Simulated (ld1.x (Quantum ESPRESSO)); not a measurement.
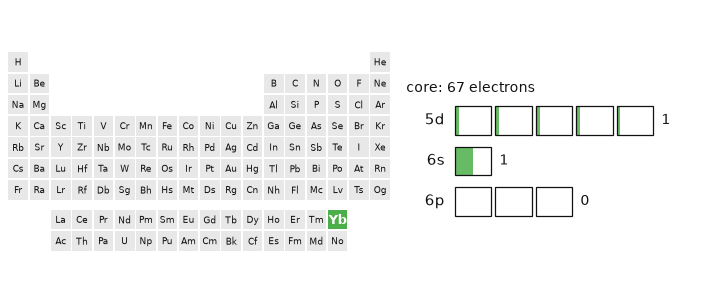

Fig. 1: Left, the place of ytterbium in the periodic table; right, the valence shells of the reference configuration: a box for each of the 2l + 1 orbitals, shaded by the share of the shell that is filled, with the electron count at the right. The shells are those of the unaltered input.

## Pseudopotential generation for Yb

Ytterbium (Yb, Z = 70), core [Xe] 4f13, reference valence 5d1 6s1 6p0 (an ion of charge +1), valence charge 3. (This line and the method describe the unaltered input from which the odd one was made.) Level asked for: TM potential, LDA (PZ), scalar-relativistic, made with ld1.x (Quantum ESPRESSO) 7.5.

The input:
```
 &input
   title='Yb', zed=70., rel=1, dft='PZ', iswitch=3,
   config='[Xe] 4f13 5d1 6s1 6p0',
   nld=3, rlderiv=3.95, eminld=-3.0, emaxld=5.0, deld=0.02
 /
 &inputp
   pseudotype=2, tm=.false., lloc=0,
   nlcc=.true., new_core_ps=.true.,
   file_pseudopw='Yb.UPF', file_wfcaegen='ae.wfc', file_wfcncgen='nc.wfc', file_beta='beta', file_chi='chi'
 /
3
6P  2  1   0.00   0.00  3.65  3.65  0.0
5D  3  2   1.00   0.00  2.00  2.00  0.0
6S  1  0   1.00   0.00  2.35  2.35  0.0
 &test
   configts(1)='5d1 6s1 6p0'
 /
```

Hardware: 1 CPU thread, shared host.

Run as:
```bash
ld1.x < Yb.in > Yb.out
```

The program's output:
```
     Program LD1 v.7.5
     --------------------------- All-electron run ----------------------------

     Yb
     scalar relativistic calculation

     atomic number is 70.00
     dft =PZ   lsd =0 sic =0 latt =0  beta=0.20 tr2=1.0E-14
     Exchange-correlation= PZ
                           (   1   1   0   0   0   0   0)
     mesh =1269 r(mesh) =  99.63413 a.u. xmin = -7.00 dx = 0.01250
     1 Ry =  13.60569312 eV, c = 137.03599908

     n l     nl                  e(Ry)          e(Ha)          e(eV)
     1 0     1S 1( 2.00)     -4498.5282     -2249.2641    -61205.5944
     2 0     2S 1( 2.00)      -763.1107      -381.5553    -10382.6497
     2 1     2P 1( 6.00)      -672.9230      -336.4615     -9155.5843
     3 0     3S 1( 2.00)      -172.8164       -86.4082     -2351.2874
     3 1     3P 1( 6.00)      -145.6349       -72.8174     -1981.4636
     4 0     4S 1( 2.00)       -34.8079       -17.4039      -473.5851
     4 1     4P 1( 6.00)       -25.8724       -12.9362      -352.0122
     3 2     3D 1(10.00)      -112.4823       -56.2411     -1530.3992
     5 0     5S 1( 2.00)        -4.8691        -2.4345       -66.2472
     5 1     5P 1( 6.00)        -2.7858        -1.3929       -37.9032
     4 2     4D 1(10.00)       -14.1108        -7.0554      -191.9872
     4 3     4F 1(13.00)        -1.2177        -0.6088       -16.5675
     5 2     5D 1( 1.00)        -0.6051        -0.3026        -8.2331
     6 0     6S 1( 1.00)        -0.7610        -0.3805       -10.3537
     6 1     6P 1( 0.00)        -0.4505        -0.2253        -6.1295

     final scf error:  6.9E-15 reached in  34 iterations

     Etot =  -28101.434052 Ry,  -14050.717026 Ha, -382339.488027 eV

     Ekin =   30621.106654 Ry,   15310.553327 Ha,  416621.380225 eV
     Encl =  -69127.706676 Ry,  -34563.853338 Ha, -940530.363332 eV
     Eh   =   10972.341834 Ry,    5486.170917 Ha,  149286.315828 eV
     Exc  =    -567.175864 Ry,    -283.587932 Ha,   -7716.820748 eV

     normalization and overlap integrals

     s(1S/1S) =  1.000000  <r> =   0.0197  <r2> =    0.0005  r(max) =   0.0125
     s(2S/2S) =  1.000000  <r> =   0.0834  <r2> =    0.0082  r(max) =   0.0708
     s(2P/2P) =  1.000000  <r> =   0.0742  <r2> =    0.0067  r(max) =   0.0572
     s(3S/3S) =  1.000000  <r> =   0.2169  <r2> =    0.0538  r(max) =   0.1997
     s(3P/3P) =  1.000000  <r> =   0.2164  <r2> =    0.0543  r(max) =   0.1972
     s(4S/4S) =  1.000000  <r> =   0.4878  <r2> =    0.2687  r(max) =   0.4557
     s(4P/4P) =  1.000000  <r> =   0.5179  <r2> =    0.3053  r(max) =   0.4790
     s(3D/3D) =  1.000000  <r> =   0.1962  <r2> =    0.0451  r(max) =   0.1595
     s(5S/5S) =  1.000000  <r> =   1.1913  <r2> =    1.5992  r(max) =   1.0661
     s(5P/5P) =  1.000000  <r> =   1.4149  <r2> =    2.2813  r(max) =   1.2080
     s(4D/4D) =  1.000000  <r> =   0.5588  <r2> =    0.3626  r(max) =   0.4912
     s(4F/4F) =  1.000000  <r> =   0.7397  <r2> =    0.7271  r(max) =   0.4790
     s(5D/5D) =  1.000000  <r> =   2.4899  <r2> =    7.4828  r(max) =   1.8249
     s(6S/6S) =  1.000000  <r> =   3.3615  <r2> =   12.7209  r(max) =   2.9344
     s(6P/6P) =  1.000000  <r> =   4.3685  <r2> =   21.5169  r(max) =   3.8152

     ------------------------ End of All-electron run ------------------------

     --------------------- Generating NC pseudopotential ---------------------

      Generating local pot.: lloc=0, matching radius rcloc =   2.3500

      Computing core charge for nlcc:

       r > 2.29 : true rho core
      Core charge pseudized with two Bessel functions
      Integrated core pseudo-charge :   9.27

      Wfc   6P  rcut= 3.675  Estimated cut-off energy=       12.81 Ry
     l=   1 Node at 0.54963809
      This function has    1 nodes for 0 < r <    3.675

 %%%%%%%%%%%%%%%%%%%%%%%%%%%%%%%%%%%%%%%%%%%%%%%%%%%%%%%%%%%%%%%%%%%%%%%%%%%%%%
     Error in routine compute_phi (1):
     phi has nodes before r_c
 %%%%%%%%%%%%%%%%%%%%%%%%%%%%%%%%%%%%%%%%%%%%%%%%%%%%%%%%%%%%%%%%%%%%%%%%%%%%%%

     stopping ...
```

What the run reported:

- outcome: ended with an error

What went wrong:

The input is odd on purpose: tm switched. The generator stopped with the message “compute_phi: phi has nodes before r_c”. In words: the RRKJ expansion in Bessel functions gave a pseudo-wave with a node inside its radius. The open f shell is frozen into the core, so the potential fits one valence alone and carries no f magnetism.

The run behind this lasted 0.18 s of wall time on one thread (processor not recorded).
